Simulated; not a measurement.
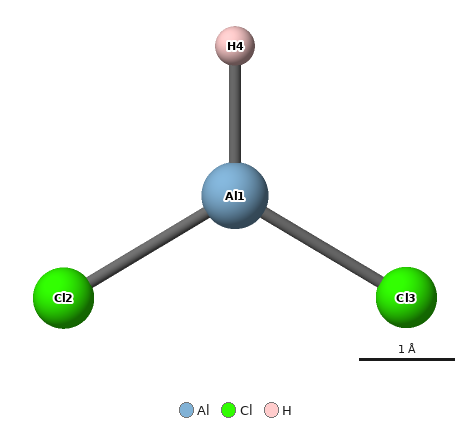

The input geometry (ball-and-stick view, seen on its broad side; atoms are numbered from 1 in the order of the input). Sticks mark near contacts. Bond lengths as drawn: Al–Cl 2.11 Å and Al–H 1.58 Å.

# Molecular dynamics, with input and output: AlHCl2 (part 1 of 3)

System: AlHCl2.
Method: RKS PBE/def2-SVP.

It belongs to a series of runs on one base structure; here: dynamics from the start. Figures and captions count atoms from 1; the log counts them from 0 in places.

### Output
```
Engine: dft, aarch64-unknown-linux-gnu
Functional definition: PBE
  parameter kappa = 0.804
  parameter beta = 0.06672455060314922
  exchange = pbe_x(kappa = kappa, mu = beta*pi^2/3)
  correlation = pbe_c(beta = beta)
641 factors; their error is unknown
mean field evaluation 1: about -31637.0856 eV, gradient 1.8e1 eV
mean field evaluation 2: about -31636.9438 eV, gradient 2.0e1 eV
mean field evaluation 4: about -31638.0327 eV, gradient 4.6e-1 eV
mean field evaluation 8: about -31637.9942 eV, gradient 1.6e-3 eV
mean field -31637.99422455 eV, -1162.6748427493 hartree, gradient 2.1e-5 eV, S^2 0.000000; 0 other end points of the search recorded, 0 dependent functions left out
the calculation of the forces begins
reference -31637.99425717 eV, -1162.6748439484 hartree; 24, 24 occupied and 35, 35 virtual orbitals, 641 factors
md step     0: t =     0.00 fs  T =   750.0 K  F+E_penalty+E_count = -31637.99422455 eV  E_kin = 0.387780 eV  (23 SCF iters)
these checks for a lower state are left out or cut short: starts, cluster_reference, orbital_swaps, neighbouring_geometries, increment
641 factors; their error is unknown
mean field evaluation 16: about -31638.0261 eV, gradient 1.6e-3 eV
mean field -31637.98744545 eV, -1162.6745936221 hartree, gradient 1.1e-5 eV, S^2 0.000000; 0 other end points of the search recorded, 0 dependent functions left out
the calculation of the forces begins
reference -31637.98747819 eV, -1162.6745948253 hartree; 24, 24 occupied and 35, 35 virtual orbitals, 641 factors
md step     1: t =     0.50 fs  T =   878.2 K  F+E_penalty+E_count = -31637.98744545 eV  E_kin = 0.454042 eV  (26 SCF iters)
[... from here on the SCF iterations and repeated set-up lines of each step are left out, up to the last step ...]
md step     2: t =     1.00 fs  T =   830.5 K  F+E_penalty+E_count = -31637.96771278 eV  E_kin = 0.429392 eV  (25 SCF iters)
md step     3: t =     1.50 fs  T =   800.5 K  F+E_penalty+E_count = -31637.93999171 eV  E_kin = 0.413896 eV  (26 SCF iters)
md step     4: t =     2.00 fs  T =   811.7 K  F+E_penalty+E_count = -31637.90876469 eV  E_kin = 0.419659 eV  (26 SCF iters)
md step     5: t =     2.50 fs  T =   678.0 K  F+E_penalty+E_count = -31637.87621989 eV  E_kin = 0.350545 eV  (27 SCF iters)
md step     6: t =     3.00 fs  T =   553.4 K  F+E_penalty+E_count = -31637.84689335 eV  E_kin = 0.286107 eV  (26 SCF iters)
md step     7: t =     3.50 fs  T =   507.0 K  F+E_penalty+E_count = -31637.82202470 eV  E_kin = 0.262128 eV  (26 SCF iters)
md step     8: t =     4.00 fs  T =   466.4 K  F+E_penalty+E_count = -31637.80129573 eV  E_kin = 0.241131 eV  (26 SCF iters)
md step     9: t =     4.50 fs  T =   495.6 K  F+E_penalty+E_count = -31637.79156312 eV  E_kin = 0.256227 eV  (21 SCF iters)
md step    10: t =     5.00 fs  T =   481.3 K  F+E_penalty+E_count = -31637.79277473 eV  E_kin = 0.248866 eV  (21 SCF iters)
md step    11: t =     5.50 fs  T =   573.8 K  F+E_penalty+E_count = -31637.80138456 eV  E_kin = 0.296658 eV  (27 SCF iters)
md step    12: t =     6.00 fs  T =   659.0 K  F+E_penalty+E_count = -31637.81763483 eV  E_kin = 0.340727 eV  (27 SCF iters)
md step    13: t =     6.50 fs  T =   627.2 K  F+E_penalty+E_count = -31637.83691798 eV  E_kin = 0.324273 eV  (27 SCF iters)
md step    14: t =     7.00 fs  T =   750.9 K  F+E_penalty+E_count = -31637.86012697 eV  E_kin = 0.388244 eV  (27 SCF iters)
md step    15: t =     7.50 fs  T =   781.6 K  F+E_penalty+E_count = -31637.88719563 eV  E_kin = 0.404098 eV  (26 SCF iters)
md step    16: t =     8.00 fs  T =   846.4 K  F+E_penalty+E_count = -31637.91357248 eV  E_kin = 0.437603 eV  (26 SCF iters)
md step    17: t =     8.50 fs  T =   880.5 K  F+E_penalty+E_count = -31637.93673398 eV  E_kin = 0.455241 eV  (26 SCF iters)
md step    18: t =     9.00 fs  T =   936.3 K  F+E_penalty+E_count = -31637.95465691 eV  E_kin = 0.484101 eV  (24 SCF iters)
md step    19: t =     9.50 fs  T =   859.5 K  F+E_penalty+E_count = -31637.96598907 eV  E_kin = 0.444400 eV  (26 SCF iters)
md step    20: t =    10.00 fs  T =   803.2 K  F+E_penalty+E_count = -31637.96994662 eV  E_kin = 0.415302 eV  (26 SCF iters)
md step    21: t =    10.50 fs  T =   835.7 K  F+E_penalty+E_count = -31637.96475674 eV  E_kin = 0.432094 eV  (25 SCF iters)
md step    22: t =    11.00 fs  T =   813.0 K  F+E_penalty+E_count = -31637.94840261 eV  E_kin = 0.420334 eV  (26 SCF iters)
md step    23: t =    11.50 fs  T =   832.7 K  F+E_penalty+E_count = -31637.91907736 eV  E_kin = 0.430562 eV  (26 SCF iters)
md step    24: t =    12.00 fs  T =   740.1 K  F+E_penalty+E_count = -31637.87633830 eV  E_kin = 0.382668 eV  (25 SCF iters)
md step    25: t =    12.50 fs  T =   669.5 K  F+E_penalty+E_count = -31637.82521668 eV  E_kin = 0.346134 eV  (26 SCF iters)
md step    26: t =    13.00 fs  T =   534.1 K  F+E_penalty+E_count = -31637.77645612 eV  E_kin = 0.276146 eV  (25 SCF iters)
md step    27: t =    13.50 fs  T =   480.4 K  F+E_penalty+E_count = -31637.73429446 eV  E_kin = 0.248397 eV  (27 SCF iters)
md step    28: t =    14.00 fs  T =   443.7 K  F+E_penalty+E_count = -31637.70507397 eV  E_kin = 0.229385 eV  (27 SCF iters)
md step    29: t =    14.50 fs  T =   328.4 K  F+E_penalty+E_count = -31637.69924375 eV  E_kin = 0.169797 eV  (26 SCF iters)
md step    30: t =    15.00 fs  T =   293.4 K  F+E_penalty+E_count = -31637.71743120 eV  E_kin = 0.151711 eV  (27 SCF iters)
md step    31: t =    15.50 fs  T =   323.9 K  F+E_penalty+E_count = -31637.75463822 eV  E_kin = 0.167480 eV  (27 SCF iters)
md step    32: t =    16.00 fs  T =   484.0 K  F+E_penalty+E_count = -31637.80486835 eV  E_kin = 0.250265 eV  (25 SCF iters)
md step    33: t =    16.50 fs  T =   489.3 K  F+E_penalty+E_count = -31637.85737276 eV  E_kin = 0.252975 eV  (26 SCF iters)
md step    34: t =    17.00 fs  T =   476.6 K  F+E_penalty+E_count = -31637.90093313 eV  E_kin = 0.246424 eV  (26 SCF iters)
md step    35: t =    17.50 fs  T =   533.3 K  F+E_penalty+E_count = -31637.93387965 eV  E_kin = 0.275739 eV  (26 SCF iters)
md step    36: t =    18.00 fs  T =   569.3 K  F+E_penalty+E_count = -31637.95514346 eV  E_kin = 0.294340 eV  (25 SCF iters)
md step    37: t =    18.50 fs  T =   651.6 K  F+E_penalty+E_count = -31637.96333772 eV  E_kin = 0.336889 eV  (23 SCF iters)
md step    38: t =    19.00 fs  T =   679.1 K  F+E_penalty+E_count = -31637.95704208 eV  E_kin = 0.351102 eV  (26 SCF iters)
md step    39: t =    19.50 fs  T =   729.6 K  F+E_penalty+E_count = -31637.93654138 eV  E_kin = 0.377227 eV  (25 SCF iters)
md step    40: t =    20.00 fs  T =   739.7 K  F+E_penalty+E_count = -31637.90406876 eV  E_kin = 0.382464 eV  (26 SCF iters)
md step    41: t =    20.50 fs  T =   506.1 K  F+E_penalty+E_count = -31637.86761308 eV  E_kin = 0.261681 eV  (26 SCF iters)
md step    42: t =    21.00 fs  T =   423.0 K  F+E_penalty+E_count = -31637.83527070 eV  E_kin = 0.218705 eV  (26 SCF iters)
md step    43: t =    21.50 fs  T =   433.6 K  F+E_penalty+E_count = -31637.80742046 eV  E_kin = 0.224178 eV  (28 SCF iters)
md step    44: t =    22.00 fs  T =   417.5 K  F+E_penalty+E_count = -31637.78744102 eV  E_kin = 0.215879 eV  (28 SCF iters)
md step    45: t =    22.50 fs  T =   374.2 K  F+E_penalty+E_count = -31637.77998226 eV  E_kin = 0.193494 eV  (28 SCF iters)
md step    46: t =    23.00 fs  T =   503.2 K  F+E_penalty+E_count = -31637.78182432 eV  E_kin = 0.260175 eV  (28 SCF iters)
md step    47: t =    23.50 fs  T =   504.7 K  F+E_penalty+E_count = -31637.78813456 eV  E_kin = 0.260930 eV  (28 SCF iters)
md step    48: t =    24.00 fs  T =   375.7 K  F+E_penalty+E_count = -31637.79868355 eV  E_kin = 0.194278 eV  (28 SCF iters)
md step    49: t =    24.50 fs  T =   362.0 K  F+E_penalty+E_count = -31637.81463827 eV  E_kin = 0.187191 eV  (27 SCF iters)
md step    50: t =    25.00 fs  T =   393.9 K  F+E_penalty+E_count = -31637.83271331 eV  E_kin = 0.203668 eV  (27 SCF iters)
md step    51: t =    25.50 fs  T =   551.6 K  F+E_penalty+E_count = -31637.85157580 eV  E_kin = 0.285184 eV  (27 SCF iters)
md step    52: t =    26.00 fs  T =   541.2 K  F+E_penalty+E_count = -31637.87341975 eV  E_kin = 0.279806 eV  (27 SCF iters)
md step    53: t =    26.50 fs  T =   647.5 K  F+E_penalty+E_count = -31637.89534061 eV  E_kin = 0.334806 eV  (27 SCF iters)
md step    54: t =    27.00 fs  T =   728.7 K  F+E_penalty+E_count = -31637.91464678 eV  E_kin = 0.376743 eV  (26 SCF iters)
md step    55: t =    27.50 fs  T =   719.3 K  F+E_penalty+E_count = -31637.92823847 eV  E_kin = 0.371894 eV  (23 SCF iters)
md step    56: t =    28.00 fs  T =   776.3 K  F+E_penalty+E_count = -31637.93299524 eV  E_kin = 0.401369 eV  (26 SCF iters)
md step    57: t =    28.50 fs  T =   848.6 K  F+E_penalty+E_count = -31637.92608586 eV  E_kin = 0.438753 eV  (26 SCF iters)
md step    58: t =    29.00 fs  T =   781.5 K  F+E_penalty+E_count = -31637.90467067 eV  E_kin = 0.404054 eV  (25 SCF iters)
md step    59: t =    29.50 fs  T =   722.5 K  F+E_penalty+E_count = -31637.87502807 eV  E_kin = 0.373562 eV  (26 SCF iters)
md step    60: t =    30.00 fs  T =   666.1 K  F+E_penalty+E_count = -31637.84232065 eV  E_kin = 0.344396 eV  (26 SCF iters)
md step    61: t =    30.50 fs  T =   625.2 K  F+E_penalty+E_count = -31637.80829852 eV  E_kin = 0.323278 eV  (27 SCF iters)
md step    62: t =    31.00 fs  T =   610.8 K  F+E_penalty+E_count = -31637.77915537 eV  E_kin = 0.315826 eV  (27 SCF iters)
md step    63: t =    31.50 fs  T =   541.9 K  F+E_penalty+E_count = -31637.76039247 eV  E_kin = 0.280174 eV  (27 SCF iters)
md step    64: t =    32.00 fs  T =   577.5 K  F+E_penalty+E_count = -31637.75605468 eV  E_kin = 0.298599 eV  (25 SCF iters)
md step    65: t =    32.50 fs  T =   658.4 K  F+E_penalty+E_count = -31637.76015864 eV  E_kin = 0.340400 eV  (27 SCF iters)
md step    66: t =    33.00 fs  T =   638.3 K  F+E_penalty+E_count = -31637.76586834 eV  E_kin = 0.330046 eV  (27 SCF iters)
md step    67: t =    33.50 fs  T =   712.2 K  F+E_penalty+E_count = -31637.77410489 eV  E_kin = 0.368213 eV  (27 SCF iters)
md step    68: t =    34.00 fs  T =   731.9 K  F+E_penalty+E_count = -31637.78459350 eV  E_kin = 0.378410 eV  (27 SCF iters)
md step    69: t =    34.50 fs  T =   756.0 K  F+E_penalty+E_count = -31637.79303075 eV  E_kin = 0.390870 eV  (27 SCF iters)
md step    70: t =    35.00 fs  T =   645.2 K  F+E_penalty+E_count = -31637.79745717 eV  E_kin = 0.333605 eV  (28 SCF iters)
md step    71: t =    35.50 fs  T =   622.9 K  F+E_penalty+E_count = -31637.79751435 eV  E_kin = 0.322082 eV  (27 SCF iters)
md step    72: t =    36.00 fs  T =   550.8 K  F+E_penalty+E_count = -31637.79160379 eV  E_kin = 0.284767 eV  (26 SCF iters)
md step    73: t =    36.50 fs  T =   427.7 K  F+E_penalty+E_count = -31637.78143857 eV  E_kin = 0.221122 eV  (23 SCF iters)
md step    74: t =    37.00 fs  T =   438.8 K  F+E_penalty+E_count = -31637.76851181 eV  E_kin = 0.226896 eV  (28 SCF iters)
md step    75: t =    37.50 fs  T =   478.5 K  F+E_penalty+E_count = -31637.75392897 eV  E_kin = 0.247394 eV  (28 SCF iters)
md step    76: t =    38.00 fs  T =   369.4 K  F+E_penalty+E_count = -31637.73946379 eV  E_kin = 0.190979 eV  (28 SCF iters)
md step    77: t =    38.50 fs  T =   373.2 K  F+E_penalty+E_count = -31637.72689669 eV  E_kin = 0.192934 eV  (27 SCF iters)
md step    78: t =    39.00 fs  T =   278.7 K  F+E_penalty+E_count = -31637.71718529 eV  E_kin = 0.144083 eV  (28 SCF iters)
md step    79: t =    39.50 fs  T =   257.9 K  F+E_penalty+E_count = -31637.71133821 eV  E_kin = 0.133341 eV  (21 SCF iters)
md step    80: t =    40.00 fs  T =   299.5 K  F+E_penalty+E_count = -31637.70978997 eV  E_kin = 0.154854 eV  (21 SCF iters)
md step    81: t =    40.50 fs  T =   356.0 K  F+E_penalty+E_count = -31637.71379709 eV  E_kin = 0.184090 eV  (21 SCF iters)
md step    82: t =    41.00 fs  T =   357.9 K  F+E_penalty+E_count = -31637.72153646 eV  E_kin = 0.185049 eV  (27 SCF iters)
md step    83: t =    41.50 fs  T =   486.7 K  F+E_penalty+E_count = -31637.73226218 eV  E_kin = 0.251658 eV  (27 SCF iters)
md step    84: t =    42.00 fs  T =   428.9 K  F+E_penalty+E_count = -31637.74483573 eV  E_kin = 0.221784 eV  (27 SCF iters)
md step    85: t =    42.50 fs  T =   512.1 K  F+E_penalty+E_count = -31637.75837918 eV  E_kin = 0.264793 eV  (27 SCF iters)
md step    86: t =    43.00 fs  T =   670.8 K  F+E_penalty+E_count = -31637.77573480 eV  E_kin = 0.346810 eV  (28 SCF iters)
md step    87: t =    43.50 fs  T =   642.1 K  F+E_penalty+E_count = -31637.79598745 eV  E_kin = 0.332012 eV  (27 SCF iters)
md step    88: t =    44.00 fs  T =   691.1 K  F+E_penalty+E_count = -31637.81579493 eV  E_kin = 0.357303 eV  (27 SCF iters)
md step    89: t =    44.50 fs  T =   636.4 K  F+E_penalty+E_count = -31637.83246369 eV  E_kin = 0.329042 eV  (27 SCF iters)
md step    90: t =    45.00 fs  T =   683.4 K  F+E_penalty+E_count = -31637.84595745 eV  E_kin = 0.353354 eV  (27 SCF iters)
md step    91: t =    45.50 fs  T =   670.9 K  F+E_penalty+E_count = -31637.85774966 eV  E_kin = 0.346883 eV  (23 SCF iters)
md step    92: t =    46.00 fs  T =   654.6 K  F+E_penalty+E_count = -31637.86757131 eV  E_kin = 0.338459 eV  (26 SCF iters)
md step    93: t =    46.50 fs  T =   683.9 K  F+E_penalty+E_count = -31637.87587759 eV  E_kin = 0.353583 eV  (27 SCF iters)
md step    94: t =    47.00 fs  T =   755.6 K  F+E_penalty+E_count = -31637.88260790 eV  E_kin = 0.390681 eV  (26 SCF iters)
md step    95: t =    47.50 fs  T =   812.1 K  F+E_penalty+E_count = -31637.88830679 eV  E_kin = 0.419887 eV  (27 SCF iters)
md step    96: t =    48.00 fs  T =   795.3 K  F+E_penalty+E_count = -31637.89315058 eV  E_kin = 0.411200 eV  (27 SCF iters)
md step    97: t =    48.50 fs  T =   866.7 K  F+E_penalty+E_count = -31637.89814693 eV  E_kin = 0.448132 eV  (25 SCF iters)
md step    98: t =    49.00 fs  T =   903.1 K  F+E_penalty+E_count = -31637.90675189 eV  E_kin = 0.466946 eV  (25 SCF iters)
md step    99: t =    49.50 fs  T =   880.3 K  F+E_penalty+E_count = -31637.91881688 eV  E_kin = 0.455147 eV  (26 SCF iters)
md step   100: t =    50.00 fs  T =   949.2 K  F+E_penalty+E_count = -31637.93116512 eV  E_kin = 0.490751 eV  (25 SCF iters)
md step   101: t =    50.50 fs  T =   842.7 K  F+E_penalty+E_count = -31637.94004718 eV  E_kin = 0.435691 eV  (26 SCF iters)
md step   102: t =    51.00 fs  T =   894.3 K  F+E_penalty+E_count = -31637.94591101 eV  E_kin = 0.462377 eV  (25 SCF iters)
md step   103: t =    51.50 fs  T =   868.1 K  F+E_penalty+E_count = -31637.94955778 eV  E_kin = 0.448863 eV  (26 SCF iters)
md step   104: t =    52.00 fs  T =   883.9 K  F+E_penalty+E_count = -31637.94957194 eV  E_kin = 0.457009 eV  (25 SCF iters)
md step   105: t =    52.50 fs  T =   942.5 K  F+E_penalty+E_count = -31637.94572786 eV  E_kin = 0.487294 eV  (25 SCF iters)
md step   106: t =    53.00 fs  T =   905.7 K  F+E_penalty+E_count = -31637.93847663 eV  E_kin = 0.468270 eV  (26 SCF iters)
md step   107: t =    53.50 fs  T =   907.3 K  F+E_penalty+E_count = -31637.92807325 eV  E_kin = 0.469123 eV  (25 SCF iters)
md step   108: t =    54.00 fs  T =   897.2 K  F+E_penalty+E_count = -31637.91446953 eV  E_kin = 0.463867 eV  (26 SCF iters)
md step   109: t =    54.50 fs  T =   845.9 K  F+E_penalty+E_count = -31637.89975703 eV  E_kin = 0.437387 eV  (24 SCF iters)
md step   110: t =    55.00 fs  T =   882.4 K  F+E_penalty+E_count = -31637.88449862 eV  E_kin = 0.456249 eV  (26 SCF iters)
md step   111: t =    55.50 fs  T =   858.1 K  F+E_penalty+E_count = -31637.86855690 eV  E_kin = 0.443666 eV  (27 SCF iters)
md step   112: t =    56.00 fs  T =   787.7 K  F+E_penalty+E_count = -31637.85310352 eV  E_kin = 0.407295 eV  (27 SCF iters)
md step   113: t =    56.50 fs  T =   727.4 K  F+E_penalty+E_count = -31637.83695566 eV  E_kin = 0.376076 eV  (28 SCF iters)
md step   114: t =    57.00 fs  T =   752.3 K  F+E_penalty+E_count = -31637.82131748 eV  E_kin = 0.388988 eV  (28 SCF iters)
md step   115: t =    57.50 fs  T =   665.7 K  F+E_penalty+E_count = -31637.80844411 eV  E_kin = 0.344188 eV  (27 SCF iters)
md step   116: t =    58.00 fs  T =   649.3 K  F+E_penalty+E_count = -31637.79800228 eV  E_kin = 0.335721 eV  (27 SCF iters)
md step   117: t =    58.50 fs  T =   681.9 K  F+E_penalty+E_count = -31637.78944646 eV  E_kin = 0.352565 eV  (28 SCF iters)
md step   118: t =    59.00 fs  T =   695.5 K  F+E_penalty+E_count = -31637.78233419 eV  E_kin = 0.359610 eV  (28 SCF iters)
md step   119: t =    59.50 fs  T =   692.1 K  F+E_penalty+E_count = -31637.77572953 eV  E_kin = 0.357842 eV  (28 SCF iters)
```

Time and hardware: the PBE/def2-SVP dynamics run behind this (4 atoms in its input) took 5 min of wall time on one thread of Arm Neoverse V1, with a peak memory of 0.097 GiB. Launch command: `dft run input.yaml --threads 1 --pin off --max-ram 2048MiB --backend cpu --events-out ev --progress --plain --runs-dir out`. The host was shared, so the time is rough. The program was a development build.
